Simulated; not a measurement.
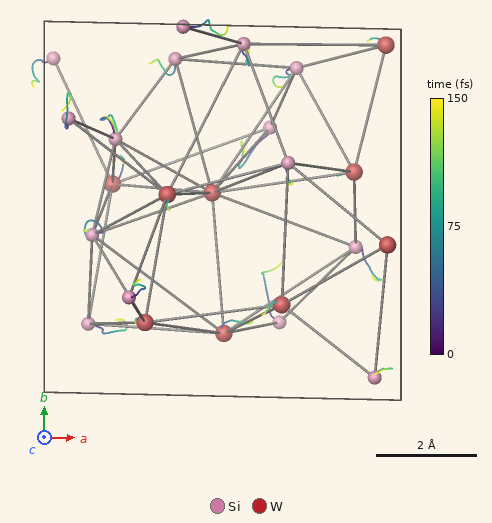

Molecular dynamics of an amorphous cell of composition Si5W3 (24 atoms in the cell), 150 fs long. It starts from the last geometry of an earlier run, with fresh velocities. Lines trace each atom's path, coloured by time; spheres stand at the starting positions. Seen along the c axis in the simulation cell.

Theory: DFT PBE, scalar-relativistic, plane waves, PAW. Settings: plane-wave cutoff 420 eV; k-point mesh 1 × 1 × 1; Fermi-Dirac smearing 0.122 eV; volume 1.05 times that of the reference cell; set temperature 1420 K; time step 3 fs.

The input:
```yaml
crystal:
  lattice:
    - [7.204199, -0.081882, 0.007051]
    - [-0.081882, 7.490234, 0.162359]
    - [0.007051, 0.162359, 7.495186]
  atoms:
    - { symbol: Si, position: [0.7075938963, 0.8894771314, 0.3014159888] }
    - { symbol: Si, position: [0.0683876722, 0.7397370082, 0.8087336763] }
    - { symbol: Si, position: [0.1996399276, 0.6870979158, 0.5051560776] }
    - { symbol: Si, position: [0.1233499862, 0.1873188163, 0.316912317] }
    - { symbol: Si, position: [0.926219668, 0.059247062, 0.8110541694] }
    - { symbol: Si, position: [0.6330134505, 0.7273552097, 0.0555355698] }
    - { symbol: Si, position: [0.3674383953, 0.9066846143, 0.4259743556] }
    - { symbol: Si, position: [0.5591020725, 0.9510906182, 0.6627830701] }
    - { symbol: Si, position: [0.389757066, 0.9938772334, 0.9794893509] }
    - { symbol: Si, position: [0.0257961632, 0.9008826026, 0.0739651121] }
    - { symbol: Si, position: [0.2376664349, 0.2609843161, 0.9998211505] }
    - { symbol: Si, position: [0.6592407363, 0.2028481286, 0.0557405468] }
    - { symbol: Si, position: [0.1346655298, 0.4271720647, 0.4752953898] }
    - { symbol: Si, position: [0.6838397272, 0.6331487536, 0.7747056109] }
    - { symbol: Si, position: [0.8730518523, 0.4105015221, 0.256249874] }
    - { symbol: W, position: [0.1913166194, 0.5654333708, 0.0932834635] }
    - { symbol: W, position: [0.4705979608, 0.5480337355, 0.3721108657] }
    - { symbol: W, position: [0.9578205361, 0.9565573905, 0.4909990839] }
    - { symbol: W, position: [0.3449766776, 0.5406431609, 0.7531405507] }
    - { symbol: W, position: [0.8685443831, 0.6123989816, 0.4732360435] }
    - { symbol: W, position: [0.9622224511, 0.4178767293, 0.851016613] }
    - { symbol: W, position: [0.6660173253, 0.2500673236, 0.6986393067] }
    - { symbol: W, position: [0.2825742971, 0.194034031, 0.7000952427] }
    - { symbol: W, position: [0.5036418812, 0.1694727944, 0.3619790858] }
  symmetry: { detect: false }
basis:
  ecutwfc: 420
  xc_grid: 1
kpoints:
  mp_grid: { grid: [1, 1, 1], shift: [0.25, 0.25, 0.25] }
hamiltonian:
  xc: pbe
scf:
  occupations: { method: fermi_dirac, width: 0.1224 }
  lower_state_search: "off"
  convergence: { dr2_threshold: 1.0e-05 }
output:
  forces: true
  stress: true
md:
  timestep: 3.0
  n_steps: 50
  ensemble: nvt_langevin
  friction: 0.015
  temperature: 1420.0
  initial_velocities: maxwell_boltzmann
  seed: 9308
```

Command:
```bash
dft run input.yaml --threads 2 --pin off --max-ram 5120MiB --backend cpu --events-out ev --progress --plain --runs-dir out
```

What do the traces tell about the motion?

Root-mean-square distances from the starting positions over the second half, with the common drift of all atoms taken out: Si 0.70 Å, W 0.36 Å. The run lasts only 150 fs, too short to tell vibration from diffusion. Bond changes: 3 Si–Si bonds form between 57 fs and 141 fs.

Limits of the set-up: the periodic images lie only 7.2 Å apart, so the values are limited by the cell's size.

Timing: the PBE dynamics run behind this (24 atoms in its input) took 5.2 min (wall time) on 2 threads of AMD EPYC (Zen 3), with a peak memory of 0.62 GiB. The host was shared, so the time is rough. The program was a development build.
